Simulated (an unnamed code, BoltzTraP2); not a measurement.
# Carriers in SrTlBr3 (invented, started as perovskite), part 2 of 4

Aim: where do the bands of SrTlBr3 (invented, started as perovskite) have their extrema, how heavy are electrons and holes, and what Seebeck coefficient follows?

unnamed code; DFT LDA, scalar-relativistic, plane waves, PAW.

So far, gap on the ground-state mesh (eV): step 2 (a first look on a coarse mesh) 2.76; step 3 (relaxing cell and atoms, smearing width 0.02 eV) 2.96. The relaxed cell has a = 5.725 Å (conventional setting).

## (6) Bands over the whole zone

Transport needs the bands over the whole zone. They are solved at fixed density on 10×10×10 points, with empty bands.

Contents of input.yaml:

```yaml
crystal:
  lattice:
    - [5.7248863646, 0.0, 0.0]
    - [0.0, 5.7248863646, 0.0]
    - [0.0, 0.0, 5.7248863646]
  atoms:
    - { symbol: Tl, position: [0.0, 0.0, 0.0] }
    - { symbol: Sr, position: [0.5, 0.5, 0.5] }
    - { symbol: Br, position: [0.5, 0.5, 0.0] }
    - { symbol: Br, position: [0.5, 0.0, 0.5] }
    - { symbol: Br, position: [0.0, 0.5, 0.5] }
kpoints:
  mp_grid: { grid: [4, 4, 4] }
  band_path:
    path:
      - [[0.0, 0.0, 0.0], [0.0, 0.5, 0.0], [0.5, 0.5, 0.0], [0.0, 0.0, 0.0], [0.5, 0.5, 0.5], [0.0, 0.5, 0.0]]
      - [[0.5, 0.5, 0.5], [0.5, 0.5, 0.0]]
    npoints: 8
hamiltonian:
  xc: lda
scf:
  occupations: { method: gaussian, width: 0.01 }
  n_extra_bands: 11
output:
  eigenvalues: true
  boltztrap: { nscf_kmesh: [10, 10, 10] }
checkpoint:
  read: start.run
  write: ck
  compress: false
  write_wavefunctions: false
  write_every: 100000
```

Launch:

```sh
dft run input.yaml --threads 4 --pin off --max-ram 9216MiB --backend cpu --events-out ev --progress --plain --runs-dir out
```

Numbers of over 12 decimals in the logs are rounded to 6 here.

Log:

```text
[...]
Crystal: 5 atoms, lattice volume = 187.629 Å³
Basis set: ecut = 420 eV, 3743 PW (Γ)
Bands: 33, of which v1, the nominal top of the filled ones, is band 22 counted from 1 (21 counted from 0)
Symmetry: 48 space group operations
[...]
k-points: 10 of 64
[...]
SCF iter   3: F=-22679.435901 eV  HF=-22679.435901 eV  |F-HF|=8.73e-11  |Δ(HF+E_count)|=  1.02e-10  Δρ=3.63e-7  dr2=1.60e-10  ethr=1.00e-12  ⟨swp⟩=1.0  Hψ=757  notcnv=0
SCF 1 converged in 3 iterations: F = -22679.435901 eV  dr2 = 1.60e-10
[...]
NSCF: frozen V_eff on 50 k-points
[...]
SCF converged after 3 iterations
Free energy (F): -22679.435901 eV
[...]
Internal energy: -22679.435901 eV  (E = F + TS)
E sigma→0 (E₀):  -22679.435901 eV
Fermi energy:    3.541315 eV
[...]
--- Band table (eV; the first three rows and the last of 10) ---
  k-point 0: bands = [... 18 lower, 1.4869, 1.7904, 1.7904, 1.7904, 6.7053, 6.7053, 6.7053, 7.1276, ... 7 higher]
  k-point 1: bands = [... 18 lower, 1.4238, 1.4272, 1.7421, 1.7421, 5.6726, 6.4080, 6.4080, 7.1870, ... 7 higher]
  k-point 2: bands = [... 18 lower, 1.3634, 1.4260, 1.7387, 1.7387, 5.0213, 6.1998, 6.1998, 7.2512, ... 7 higher]
  k-point 9: bands = [... 18 lower, 0.5087, 2.0613, 2.0613, 2.0613, 6.5676, 6.5676, 6.5676, 8.9905, ... 7 higher]
```

Run time: 5.3 s. Hardware: 4 threads of Arm Neoverse V2, shared host; peak memory 0.48 GiB; 20 s of CPU time.

Electronic bands along the path, in eV, zero at the Fermi level of the run; v1 is the highest filled band, c1 the lowest empty one:

```
    point     v4     v3     v2     v1    c1    c2    c3    c4
        Γ  -2.05  -1.75  -1.75  -1.75  3.16  3.16  3.16  3.59
        X  -2.18  -2.12  -1.80  -1.80  1.48  2.66  2.66  3.71
        M  -2.42  -2.42  -2.29  -1.48  2.16  2.38  2.38  5.16
        Γ  -2.05  -1.75  -1.75  -1.75  3.16  3.16  3.16  3.59
        R  -3.03  -1.48  -1.48  -1.48  3.03  3.03  3.03  5.45
        X  -2.18  -2.12  -1.80  -1.80  1.48  2.66  2.66  3.71
jump to R  -3.03  -1.48  -1.48  -1.48  3.03  3.03  3.03  5.45
        M  -2.42  -2.42  -2.29  -1.48  2.16  2.38  2.38  5.16
```

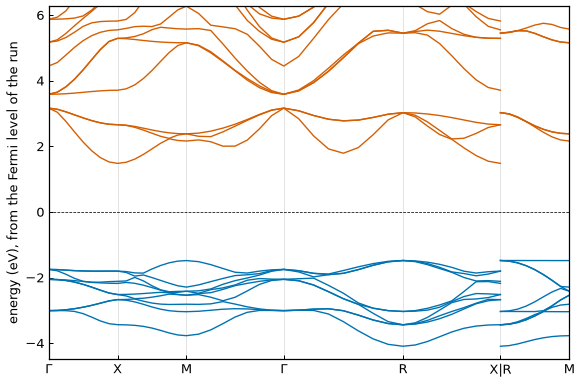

Electronic bands along the path; lines of filled and empty bands in two colours.

The path shows an indirect gap of 2.96 eV (valence top at R, conduction bottom at X). The least direct gap is 3.28 eV.

## (7) Curvature at the band edges

The curvature is taken from levels at small steps around each extremum, in 13 directions and at two step lengths.

input.yaml, the sections that differ from step 6:

```yaml
kpoints:
  mp_grid: { grid: [4, 4, 4] }
output:
  eigenvalues: true
  eigenstates:
    kpoints:
      - [0.0, 0.0, -0.5]
      - [0.007289152, 0.0, -0.5]
      - [0.0, 0.007289152, -0.5]
      - [0.0, 0.0, -0.492710848]
      - [0.005154209, 0.005154209, -0.5]
      - [0.005154209, -0.005154209, -0.5]
      - [0.005154209, 0.0, -0.494845791]
      - [0.005154209, 0.0, -0.505154209]
      [... 151 more points cut here ...]
# crystal, hamiltonian, scf, checkpoint: as in step 6
```

Log:

```text
[...]
Crystal: 5 atoms, lattice volume = 187.629 Å³
Basis set: ecut = 420 eV, 3743 PW (Γ)
Bands: 33, of which v1, the nominal top of the filled ones, is band 22 counted from 1 (21 counted from 0)
Symmetry: 48 space group operations
[...]
k-points: 10 of 64
[...]
SCF iter   3: F=-22679.435901 eV  HF=-22679.435901 eV  |F-HF|=8.73e-11  |Δ(HF+E_count)|=  1.02e-10  Δρ=3.63e-7  dr2=1.60e-10  ethr=1.00e-12  ⟨swp⟩=1.0  Hψ=757  notcnv=0
SCF 1 converged in 3 iterations: F = -22679.435901 eV  dr2 = 1.60e-10
[...]
SCF converged after 3 iterations
Free energy (F): -22679.435901 eV
[...]
Internal energy: -22679.435901 eV  (E = F + TS)
E sigma→0 (E₀):  -22679.435901 eV
Fermi energy:    3.541315 eV
[...]
--- Band table (eV; the first three rows and the last of 10) ---
  k-point 0: bands = [... 18 lower, 1.4869, 1.7904, 1.7904, 1.7904, 6.7053, 6.7053, 6.7053, 7.1276, ... 7 higher]
  k-point 1: bands = [... 18 lower, 1.4238, 1.4272, 1.7421, 1.7421, 5.6726, 6.4080, 6.4080, 7.1870, ... 7 higher]
  k-point 2: bands = [... 18 lower, 1.3634, 1.4260, 1.7387, 1.7387, 5.0213, 6.1998, 6.1998, 7.2512, ... 7 higher]
  k-point 9: bands = [... 18 lower, 0.5087, 2.0613, 2.0613, 2.0613, 6.5676, 6.5676, 6.5676, 8.9905, ... 7 higher]
```

Run time: 9.3 s. Hardware: 4 threads; peak memory 0.72 GiB; 36 s of CPU time.

Numbers from this step:

- gap: 2.96 eV
- least direct gap at the extrema: 3.283 eV

Principal masses from central differences at 0.008 and 0.03 1/Å; none where several bands meet, where no mass tensor could be fitted or where the gap at the point is too small for a parabola. Band extrema:

```
      band  point    k1    k2    k3  valleys in the zone  degeneracy  E - E_VBM (eV)  direct gap there (eV)  m1 (m_e)  m2 (m_e)  m3 (m_e)  DOS mass of one valley (m_e)  conductivity mass (m_e)  non-parabolicity (1/eV)
conduction      X     0     0  -0.5                    3           1            2.96                  3.283     0.394      0.52      0.52                         0.474                     0.47                        -
   valence      R  -0.5  -0.5  -0.5                    1           3               0                  4.506         -         -         -                             -                        -                        -
   valence      Γ     0     0     0                    1           3          -0.271                  4.915         -         -         -                             -                        -                        -
```

Cartesian directions of the cell. Directional masses, by row:

```
      band  point  branch from the edge  offset from the edge (eV)  m along 100 (m_e)  m along 010 (m_e)  m along 001 (m_e)  m along 110 (m_e)  m along 101 (m_e)  m along 011 (m_e)  m along 111 (m_e)
conduction      X                     1                          0               0.52               0.52              0.394               0.52              0.448              0.448               0.47
   valence      R                     1                          0                  -                  -                  -               2.84               2.84               2.84               2.14
   valence      R                     2                          0               1.02               1.02               1.02               1.57               1.57               1.57               1.33
   valence      R                     3                          0               1.02               1.02               1.02               1.02               1.02               1.02               1.33
   valence      Γ                     1                          0               2.71               2.71               2.71               2.68               2.68               2.68               1.22
   valence      Γ                     2                          0               2.71               2.71               2.71              0.957              0.957              0.957               1.22
   valence      Γ                     3                          0              0.415              0.415              0.415              0.577              0.577              0.577              0.665
```

Band alignment, in eV, zero at the valence-band maximum:

```
              energy (eV)
conduction X         2.96
   valence R         0.00
   valence R         0.00
   valence R         0.00
   valence Γ        -0.27
   valence Γ        -0.27
   valence Γ        -0.27
```

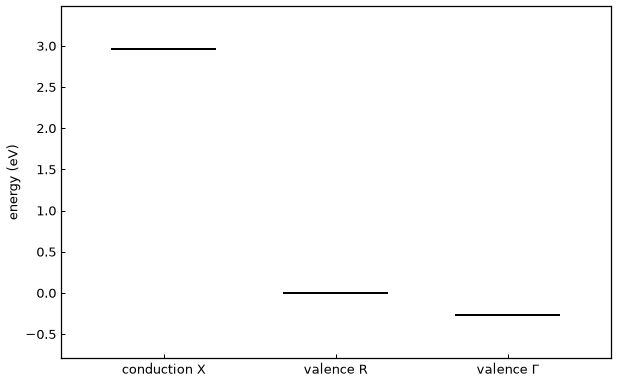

Band alignment.

The refined gap is 2.960 eV, within a few meV of the value on the ground-state mesh. The valence top is threefold here, which spin–orbit coupling would split.

(Continued in part 3 of 4.)

[Launcher and loader lines and one remark on files are left out of these logs.]

[Logs are printed without paths, hosts, clocks, repeated set-up lines and the standing remarks that a program may print on its own settings, such as how far it seeks lower states.]

[Hosts, paths, dates, database ids (printed as entryN), source tags and the programs' standing remarks are cut or masked in the printed files.]
